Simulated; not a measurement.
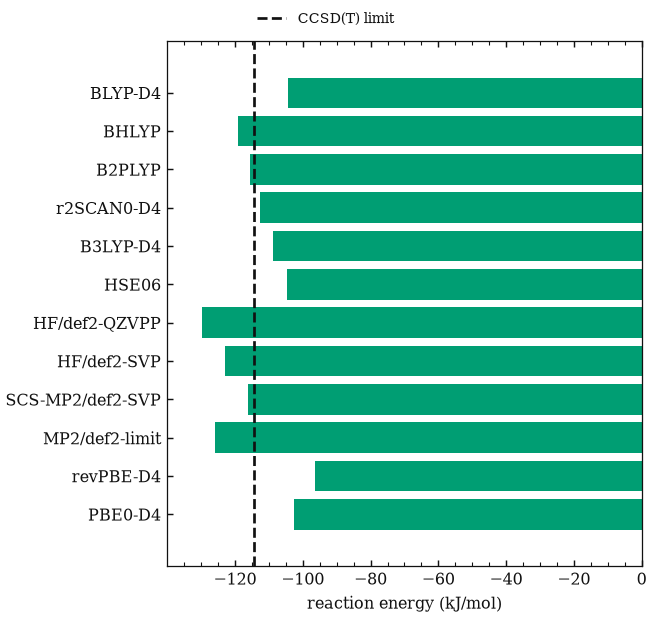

Electronic reaction energy of Si₃H₈O ([SiH3]O[SiH2][SiH3]) + HBr (Br) → Si₂H₅OBr ([SiH3]O[SiH2]Br) + SiH₄ ([SiH4]) (SMILES in brackets) at several levels (functionals in def2-TZVPP unless a basis is named), isolated molecules at PBE0-D4 triple-zeta geometries, minima by their frequencies, no zero-point or thermal terms. The line is frozen-core CCSD(T) at the basis limit (MP2 extrapolated from triple and quadruple zeta, plus CCSD(T) less MP2 in a smaller set). B2PLYP holds a correlation term that converges slowly with the basis, so part of the distance to the limit is basis error. No dispersion term is added to BHLYP, B2PLYP and HSE06. The distance of HF/def2-SVP and SCS-MP2/def2-SVP to the limit includes basis error.

> Which level comes closest to the line (CCSD(T) limit), and which misses most?

Closest B2PLYP (−115.7 kJ/mol), against −114.3 kJ/mol; farthest revPBE-D4 (−96.5 kJ/mol).

> Give the values.

```
           level  kJ/mol  less CCSD(T) limit
         BLYP-D4  −104.3                10.0
           BHLYP  −119.0                −4.8
          B2PLYP  −115.7                −1.4
      r2SCAN0-D4  −112.5                 1.8
        B3LYP-D4  −108.9                 5.4
           HSE06  −104.5                 9.7
   HF/def2-QZVPP  −129.6               −15.3
     HF/def2-SVP  −123.0                −8.8
SCS-MP2/def2-SVP  −116.2                −1.9
  MP2/def2-limit  −125.8               −11.5
       revPBE-D4   −96.5                17.8
         PBE0-D4  −102.7                11.6
   CCSD(T) limit  −114.3                 0.0
```

Known limits of this run: no scalar relativity up to krypton; outer-core shells are correlated without core-valence functions, which makes the correlated values less sure; one conformer of each flexible molecule.
